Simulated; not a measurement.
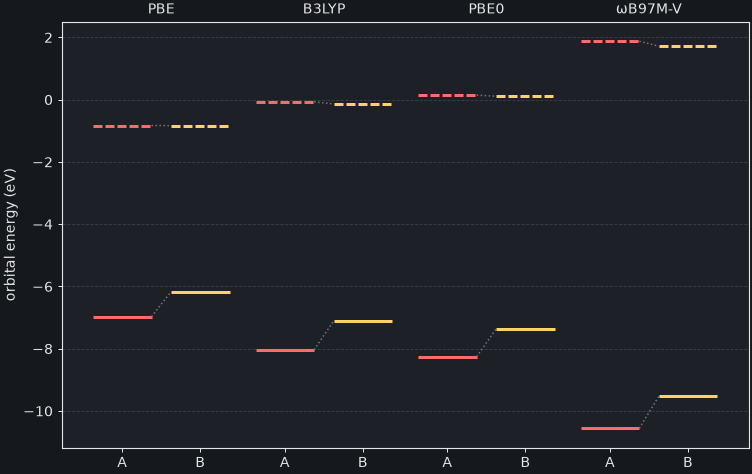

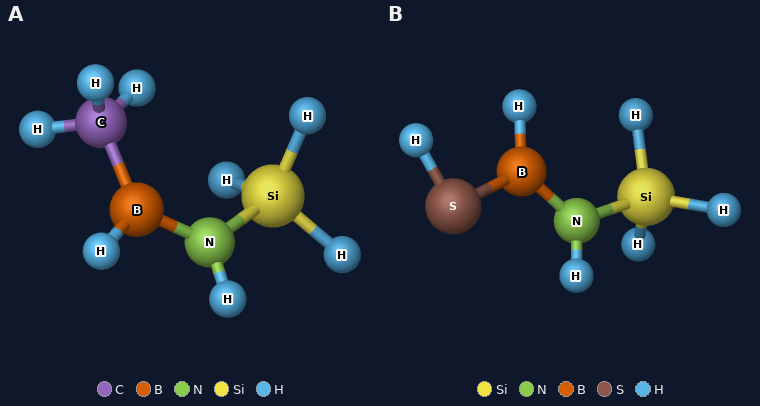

One change: A, CH₈BNSi (SMILES CBN[SiH3]), becomes B, BSiNH₆S (SMILES [SiH3]NBS). CH₃ on B is replaced by SH. HOMO (solid) and LUMO (dashed) computed in def2-TZVPP at PBE0-D4/def2-TZVP geometries, both minima by their frequencies, gas phase. Empty levels above zero depend strongly on the basis.

Question: What does the change do to HOMO and LUMO?

Answer: PBE: the HOMO rises by 0.81 eV, the LUMO hardly moves, and the separation goes from 6.14 to 5.33 eV. B3LYP: the HOMO rises by 0.92 eV, the LUMO falls by 0.06 eV, and the separation goes from 7.96 to 6.97 eV. PBE0: the HOMO rises by 0.90 eV, the LUMO falls by 0.03 eV, and the separation goes from 8.40 to 7.47 eV. ωB97M-V: the HOMO rises by 1.03 eV, the LUMO falls by 0.16 eV, and the separation goes from 12.43 to 11.25 eV.

Question: Do the functionals agree on the effect?

Answer: They agree on the direction for both levels; the HOMO shift lies between 0.81 and 1.03 eV and the LUMO shift between −0.16 and 0.00 eV, while the separations themselves differ by up to 6.3 eV between functionals.

Caveats: one conformer of each flexible molecule.
